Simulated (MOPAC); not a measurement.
Frequency calculation, with input and output: AlH₃Se₃ (part 1 of 2)

AlH₃Se₃, SMILES [SeH][Al]([SeH])[SeH], computed with PM6, closed shell (MOPAC 23.2.5).

The geometry was optimised with PM6.

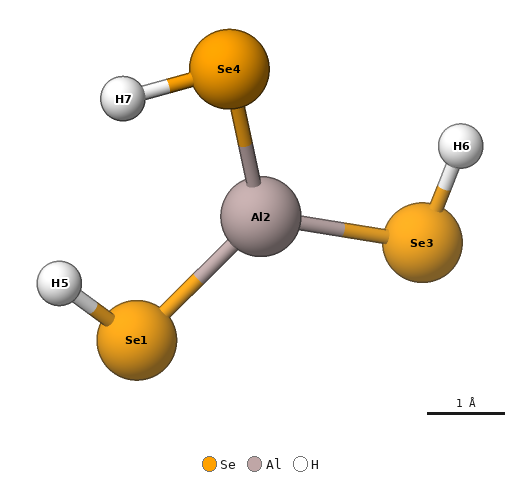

The structure (ball-and-stick view, seen at a tilt; atoms are numbered from 1 in the order of the input). Sticks mark near contacts.

## Summary

```csv
quantity,value
outcome,converged
heat of formation,−30.20 kcal/mol
basis functions,24
zero-point energy,0.028124 hartree
"wavenumbers, lowest and highest",86 and 2485 cm⁻¹
hardware,"1 thread of Arm Neoverse V1, 24 GiB of memory available, shared host"
peak memory,0.071 GiB
```

## Remarks

MOPAC's energies along a path are heats of formation.

## The input (input.mop)
```
FORCE THERMO(200,600,200) PM6 AUX(PRECISION=6) T=10M THREADS=1
AlH3Se3, PM6
[SeH][Al]([SeH])[SeH]
Se    -2.287469 1     0.523306 1     0.337557 1
Al    -0.013988 1    -0.000425 1     0.395480 1
Se     1.002780 1    -0.224094 1     2.481106 1
Se     1.263268 1    -0.305426 1    -1.536998 1
H     -2.318233 1     0.516355 1    -1.135062 1
H      2.311567 1    -0.525298 1     1.870174 1
H      0.114212 1    -0.033758 1    -2.418351 1
```

Run as:
```bash
mopac input.mop
```

## The program's output
```
MOPAC v23.2.5
PM6 CALCULATION RESULTS

 *  PM6        - The PM6 Hamiltonian to be used
 *  FORCE      - FORCE CALCULATION SPECIFIED
 *  THREADS=1  - MULTI-THREADING NOT USED
 *  AUX        - OUTPUT AUXILIARY INFORMATION
 *  THERMO     - THERMODYNAMIC QUANTITIES TO BE CALCULATED
FORCE THERMO(200,600,200) PM6 AUX(PRECISION=6) T=10M THREADS=1
 AlH3Se3, PM6
 [SeH][Al]([SeH])[SeH]
   ATOM   CHEMICAL          X               Y               Z
  NUMBER   SYMBOL      (ANGSTROMS)     (ANGSTROMS)     (ANGSTROMS)

     1      Se         -2.28746900  *   0.52330600  *   0.33755700  *
     2      Al         -0.01398800  *  -0.00042500  *   0.39548000  *
     3      Se          1.00278000  *  -0.22409400  *   2.48110600  *
     4      Se          1.26326800  *  -0.30542600  *  -1.53699800  *
     5       H         -2.31823300  *   0.51635500  *  -1.13506200  *
     6       H          2.31156700  *  -0.52529800  *   1.87017400  *
     7       H          0.11421200  *  -0.03375800  *  -2.41835100  *

          CARTESIAN COORDINATES

    NO.       ATOM           X           Y           Z

     1        Se         -2.2875      0.5233      0.3376
     2        Al         -0.0140     -0.0004      0.3955
     3        Se          1.0028     -0.2241      2.4811
     4        Se          1.2633     -0.3054     -1.5370
     5         H         -2.3182      0.5164     -1.1351
     6         H          2.3116     -0.5253      1.8702
     7         H          0.1142     -0.0338     -2.4184

           Empirical Formula: H3 Se3 Al  =     7 atoms

      MOLECULAR POINT GROUP   :   Cs

      RHF CALCULATION, NO. OF DOUBLY OCCUPIED LEVELS = 12

          HEAT OF FORMATION =     -30.197077 KCALS/MOLE

          CARTESIAN COORDINATE DERIVATIVES

   NUMBER  ATOM         X            Y            Z

     1      Se      0.000889     0.005822     0.003536
     2      Al      0.005985    -0.002068    -0.013296
     3      Se     -0.001951    -0.002784     0.004683
     4      Se      0.001073    -0.002743     0.025782
     5       H     -0.023404     0.003137     0.005885
     6       H     -0.000897     0.001407    -0.005950
     7       H      0.018305    -0.002771    -0.020640

 DIPOLE           X         Y         Z       TOTAL
 POINT-CHG.     0.060    -1.072    -0.004     1.074
 HYBRID         0.003    -0.925    -0.003     0.925
 SUM            0.063    -1.997    -0.007     1.998

          GRADIENT NORM =   0.04868

          MOLECULAR WEIGHT =  266.89

          ROTATIONAL CONSTANTS IN CM(-1)

          A =    0.02617403   B =    0.02516553   C =    0.01282994

           PRINCIPAL MOMENTS OF INERTIA IN UNITS OF 10**(-40)*GRAM-CM**2

          A =     1069.4856   B =     1112.3451   C =     2181.8301

          ORIENTATION OF MOLECULE IN FORCE CALCULATION

    NO.       ATOM         X         Y         Z

     1         Se      -2.3410   -0.0172   -0.0002
     2         Al      -0.0073   -0.0172   -0.0002
     3         Se       1.0852    2.0420   -0.0002
     4         Se       1.2575   -1.9817    0.0005
     5          H      -2.4060   -1.4887    0.0062
     6          H       2.4126    1.3979   -0.0037
     7          H       0.0553   -2.8334   -0.0105

    FIRST DERIVATIVES WILL BE USED IN THE CALCULATION OF SECOND DERIVATIVES

          ESTIMATED TIME TO COMPLETE CALCULATION =        0.33 SECONDS

    FOR POINT-GROUP Cs   THERE ARE   2 UNIQUE SYMMETRY FUNCTIONS.

 STEP:   1 TIME =     0.01 SECS, INTEGRAL =      0.01 TIME LEFT:    599.98
 STEP:   2 TIME =     0.00 SECS, INTEGRAL =      0.01 TIME LEFT:    599.98
 STEP:   3 TIME =     0.01 SECS, INTEGRAL =      0.02 TIME LEFT:    599.98
 STEP:   4 TIME =     0.00 SECS, INTEGRAL =      0.02 TIME LEFT:    599.98
 STEP:   5 TIME =     0.00 SECS, INTEGRAL =      0.02 TIME LEFT:    599.98
 STEP:   6 TIME =     0.01 SECS, INTEGRAL =      0.02 TIME LEFT:    599.97
 STEP:   7 TIME =     0.00 SECS, INTEGRAL =      0.02 TIME LEFT:    599.97
 STEP:   8 TIME =     0.01 SECS, INTEGRAL =      0.03 TIME LEFT:    599.96
 STEP:   9 TIME =     0.01 SECS, INTEGRAL =      0.04 TIME LEFT:    599.95
 STEP:  10 TIME =     0.00 SECS, INTEGRAL =      0.04 TIME LEFT:    599.95
 STEP:  11 TIME =     0.01 SECS, INTEGRAL =      0.05 TIME LEFT:    599.95
 STEP:  12 TIME =     0.00 SECS, INTEGRAL =      0.05 TIME LEFT:    599.95
 STEP:  13 TIME =     0.00 SECS, INTEGRAL =      0.05 TIME LEFT:    599.95
 STEP:  14 TIME =     0.01 SECS, INTEGRAL =      0.05 TIME LEFT:    599.94
 STEP:  15 TIME =     0.00 SECS, INTEGRAL =      0.05 TIME LEFT:    599.94
 STEP:  16 TIME =     0.01 SECS, INTEGRAL =      0.06 TIME LEFT:    599.93
 STEP:  17 TIME =     0.01 SECS, INTEGRAL =      0.07 TIME LEFT:    599.92
 STEP:  18 TIME =     0.00 SECS, INTEGRAL =      0.07 TIME LEFT:    599.92
 STEP:  19 TIME =     0.01 SECS, INTEGRAL =      0.08 TIME LEFT:    599.91
 STEP:  20 TIME =     0.00 SECS, INTEGRAL =      0.08 TIME LEFT:    599.91
 STEP:  21 TIME =     0.01 SECS, INTEGRAL =      0.09 TIME LEFT:    599.91

(To convert to Hartree/Bohr^2, multiply by (10^(-21) x N x a0^2)/(4.184 x 627.51) =  0.0642)

           FORCE MATRIX IN MILLIDYNES/ANGSTROM

                 Se  1      Al  2      Se  3      Se  4       H  5       H  6
 ------------------------------------------------------------------------------
    Se    1   5.631458
    Al    2   3.317973   7.462491
    Se    3   0.217979   3.352075   5.629063
    Se    4   0.301929   3.285127   0.258904   5.612881
     H    5   3.624230   0.275571   0.041135   0.020505   3.637635
     H    6   0.040741   0.275999   3.595967   0.009309   0.011755   3.607690
     H    7   0.020017   0.274933   0.051494   3.617051   0.012214   0.006028

                  H  7
 ------------------
     H    7   3.629522

          HEAT OF FORMATION =     -30.197077 KCALS/MOLE

          ZERO POINT ENERGY      17.648 KCAL/MOL

           NORMAL COORDINATE ANALYSIS (Total motion = 1 Angstrom)

   Root No.       1         2         3         4         5         6         7         8

                 1 A'      2 A'      1 A"      2 A"      3 A"      4 A"      3 A'      4 A'

                  85.5      97.8     144.4     175.2     199.9     215.2     296.9     609.9

           1   -0.0999   -0.0642   -0.0000    0.0000    0.0000    0.0000    0.1772   -0.0192
           2   -0.1053    0.0939    0.0000   -0.0000   -0.0000   -0.0000   -0.0018    0.0030
           3    0.0000   -0.0000    0.0040   -0.0587   -0.0073   -0.0013    0.0000   -0.0000
           4   -0.1000   -0.0665    0.0000   -0.0000    0.0000   -0.0000   -0.0002    0.0656
           5    0.0829   -0.0815   -0.0000    0.0001   -0.0000    0.0000   -0.0019    0.2427
           6   -0.0000    0.0000   -0.0038    0.5066   -0.0059    0.0046    0.0000   -0.0000
           7    0.1524   -0.0284    0.0000    0.0000   -0.0000    0.0000   -0.0790   -0.0291
           8   -0.0496   -0.1028   -0.0000   -0.0000    0.0000   -0.0000   -0.1489   -0.0511
           9    0.0000    0.0000   -0.0012   -0.0538    0.0069   -0.0079    0.0000    0.0000
          10   -0.0201    0.1155    0.0000    0.0000    0.0000    0.0000   -0.0982    0.0242
          11    0.1302    0.0382   -0.0000   -0.0000   -0.0000   -0.0000    0.1515   -0.0346
          12   -0.0000   -0.0000   -0.0047   -0.0593   -0.0054   -0.0049   -0.0000    0.0000
          13    0.0459   -0.1801    0.0000    0.0000   -0.0000   -0.0000    0.1601    0.2897
          14   -0.1123    0.0983   -0.0000   -0.0000    0.0001    0.0000   -0.0058   -0.0088
          15    0.0000   -0.0000   -0.3653   -0.0519    0.4087    0.3023    0.0000    0.0000
          16    0.0633   -0.0371   -0.0000    0.0000    0.0000   -0.0000   -0.0676   -0.0641
          17   -0.2351   -0.1204    0.0000   -0.0000   -0.0000    0.0001   -0.1374   -0.1510
          18    0.0000    0.0000    0.1605   -0.1610   -0.1787    0.6787    0.0000    0.0000
          19    0.0300    0.2038   -0.0000   -0.0000   -0.0000    0.0000   -0.0896   -0.0953
          20    0.0611   -0.0871    0.0001    0.0000    0.0000   -0.0000    0.1309    0.1459
          21   -0.0000    0.0000    0.4605    0.1088    0.3872   -0.0003   -0.0000   -0.0000

   Root No.       9        10        11        12        13        14        15

                 5 A'      6 A'      7 A'      8 A'      9 A'     10 A'     11 A'

                 613.2     796.5     829.9     842.7    2473.0    2479.4    2485.3

           1   -0.0480   -0.0052    0.0002   -0.0072    0.0000    0.0000   -0.0001
           2   -0.0019    0.0031    0.0019    0.0044   -0.0003    0.0044   -0.0074
           3    0.0000    0.0000   -0.0000   -0.0000    0.0000    0.0000    0.0000
           4    0.2088    0.0030   -0.0290    0.0202   -0.0007    0.0009   -0.0006
           5   -0.0551   -0.0025   -0.0144   -0.0324   -0.0009   -0.0008   -0.0005
           6    0.0000    0.0000    0.0000    0.0000    0.0000    0.0000    0.0000
           7   -0.0047    0.0003    0.0017   -0.0006   -0.0094   -0.0011   -0.0004
           8   -0.0151   -0.0048   -0.0016    0.0090    0.0049    0.0006    0.0002
           9   -0.0000    0.0000   -0.0000    0.0000    0.0000   -0.0000   -0.0000
          10   -0.0160   -0.0046    0.0076   -0.0019    0.0014   -0.0058   -0.0038
          11    0.0300    0.0020   -0.0031    0.0033    0.0009   -0.0038   -0.0026
          12    0.0000   -0.0000    0.0000    0.0000   -0.0000    0.0000   -0.0000
          13   -0.1604    0.3564    0.2287    0.4420    0.0020   -0.0166    0.0278
          14    0.0130   -0.0142   -0.0101   -0.0157    0.0272   -0.3448    0.5847
          15   -0.0000    0.0000    0.0000    0.0000   -0.0000    0.0001   -0.0001
          16    0.1122    0.1439    0.0942   -0.2121    0.7492    0.0864    0.0338
          17    0.2243    0.2960    0.1962   -0.4312   -0.3574   -0.0418   -0.0158
          18   -0.0000   -0.0000   -0.0000    0.0001    0.0001   -0.0000   -0.0000
          19   -0.1619    0.1689   -0.2914   -0.0115   -0.1054    0.4436    0.2965
          20    0.2216   -0.2412    0.4168    0.0138   -0.0742    0.3168    0.2114
          21   -0.0000    0.0000   -0.0000   -0.0000   -0.0000    0.0000   -0.0000

           MASS-WEIGHTED COORDINATE ANALYSIS (NORMAL COORDINATES)

   Root No.       1         2         3         4         5         6         7         8

                 1 A'      2 A'      1 A"      2 A"      3 A"      4 A"      3 A'      4 A'

                  85.5      97.8     144.4     175.2     199.9     215.2     296.9     609.9

           1   -0.3753   -0.3052   -0.0000    0.0000    0.0000    0.0000    0.5800   -0.1125
           2   -0.3956    0.4463    0.0000   -0.0000   -0.0000   -0.0000   -0.0059    0.0174
           3    0.0000   -0.0001    0.0572   -0.1875   -0.1080   -0.0157    0.0000   -0.0001
           4   -0.2194   -0.1847    0.0000   -0.0000    0.0000   -0.0000   -0.0003    0.2250
           5    0.1819   -0.2265   -0.0000    0.0001   -0.0000    0.0000   -0.0036    0.8327
           6   -0.0000    0.0000   -0.0324    0.9456   -0.0506    0.0321    0.0000   -0.0001
           7    0.5724   -0.1350    0.0000    0.0000   -0.0000    0.0000   -0.2586   -0.1710
           8   -0.1861   -0.4888   -0.0000   -0.0000    0.0000   -0.0000   -0.4873   -0.3002
           9    0.0001    0.0001   -0.0173   -0.1716    0.1014   -0.0932    0.0001    0.0000
          10   -0.0756    0.5489    0.0000    0.0000    0.0000    0.0000   -0.3213    0.1423
          11    0.4891    0.1815   -0.0000   -0.0000   -0.0000   -0.0000    0.4958   -0.2030
          12   -0.0001   -0.0000   -0.0682   -0.1894   -0.0801   -0.0580   -0.0001    0.0001
          13    0.0195   -0.0967    0.0000    0.0000   -0.0000   -0.0000    0.0592    0.1922
          14   -0.0477    0.0528   -0.0001   -0.0000    0.0001    0.0001   -0.0021   -0.0058
          15    0.0000   -0.0000   -0.5968   -0.0187    0.6812    0.4041    0.0000    0.0000
          16    0.0268   -0.0199   -0.0000    0.0000    0.0000   -0.0000   -0.0250   -0.0425
          17   -0.0998   -0.0647    0.0000   -0.0000   -0.0000    0.0001   -0.0508   -0.1001
          18    0.0000    0.0000    0.2621   -0.0581   -0.2978    0.9074    0.0000    0.0000
          19    0.0127    0.1094   -0.0000   -0.0000   -0.0000    0.0000   -0.0331   -0.0632
          20    0.0259   -0.0468    0.0001    0.0000    0.0001   -0.0000    0.0484    0.0968
          21   -0.0000    0.0000    0.7522    0.0392    0.6453   -0.0004   -0.0000   -0.0000

   Root No.       9        10        11        12        13        14        15

                 5 A'      6 A'      7 A'      8 A'      9 A'     10 A'     11 A'

                 613.2     796.5     829.9     842.7    2473.0    2479.4    2485.3
```

The MOPAC run behind this (7 atoms in its input) took 0.14 s (wall time) on one thread of Arm Neoverse V1. The machine was shared with other jobs.
